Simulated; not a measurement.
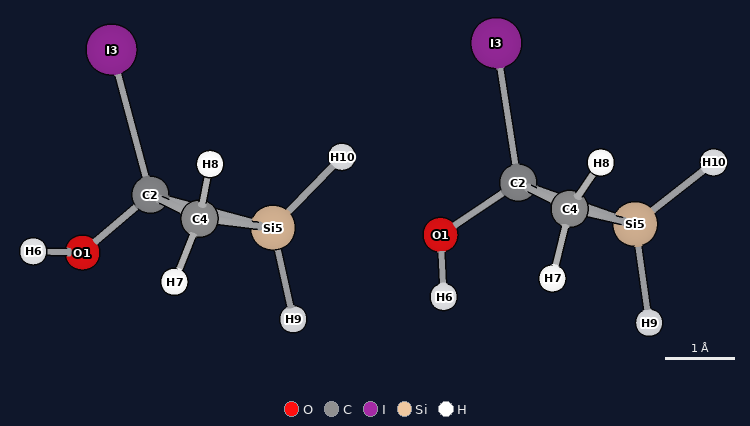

Two geometries of C2H5IOSi, drawn at one scale. One is the start of a relaxation, the other its converged end. Style: ball-and-stick. Shown face on.

Level of theory: RHF/def2-SVP. (no spin polarisation; force threshold 0.015 eV/Å; at most 40 steps)

> Which one is relaxed?

The left one is the relaxed one. The run was meant to prepare an end point of a later path (torsion) calculation, from a guessed geometry; whether the relaxed structure still is that end point isn't judged here. The energy falls by 23.8 kcal/mol in 16 accepted moves (18 points after the start). The largest force component goes from 2.9 to 0.011 eV/Å. The line search rejected the trial steps at points 5, 11 of the run, counted from 0. The largest move after the best rigid fit is that of H6, 0.88 Å. Largest moves by element: H 0.88 Å, O 0.39 Å, Si 0.25 Å, C 0.21 Å, I 0.17 Å. Some distances before and after: C2–I3 2.067 → 2.193 Å, C2–C4 1.461 → 1.539 Å, C4–H7 1.128 → 1.088 Å, O1–C2 1.398 → 1.361 Å. Among the angles between lasting bonds that change: C4–Si5–H10 104.0° → 120.2°, C4–Si5–H9 107.5° → 118.8°, Si5–C4–H7 109.4° → 118.4°. Among other motions, torsion angles change about O1–C2 by about 100°. The run took 41 s on 2 threads of AMD EPYC 7B13 (Zen 3), with other jobs on the host, peak memory 0.29 GiB.
